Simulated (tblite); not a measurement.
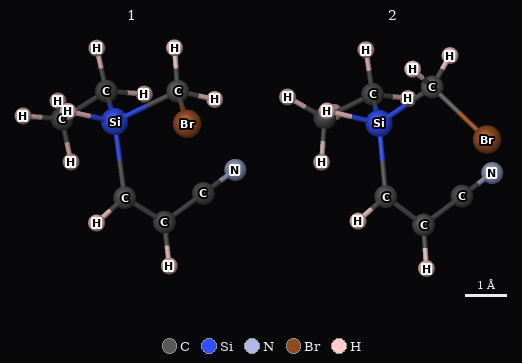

Two geometries of C$_{6}$H$_{10}$BrNSi, drawn at one scale. One is the start of a relaxation, the other its converged end. Style: ball-and-stick. Shown from a free direction.

Level of theory: GFN2-xTB geometry optimisation, gas phase in tblite 0.8.0. 

> Which geometry has the lower energy?

Structure 1 is the relaxed one. After 128 geometry steps the energy has fallen by 53.6 kJ/mol. The atom that moves furthest after the best rigid fit is the Br atom (1.53 Å). By element the largest moves are Br 1.53 Å, H 1.26 Å, C 0.22 Å, N 0.13 Å, Si 0.12 Å. Some distances before and after: C–Si 1.818 → 1.896 Å, C–Si 1.877 → 1.913 Å, C–H 1.117 → 1.091 Å, C–C 1.431 → 1.408 Å. Among the angles between lasting bonds that change: C–Si–H 105.7° → 113.2°, Si–C–H 116.3° → 109.9°, C–Si–C 112.9° → 107.4°. Among other motions, groups turn about C–Si by about 65°, C–C by about 25°.

Cost: the GFN2-xTB geometry optimisation behind this (19 atoms in its input) took 2.3 s on one thread of Arm Neoverse N1, with a peak memory of 0.18 GiB. The host was shared with other jobs, which can slow a run.
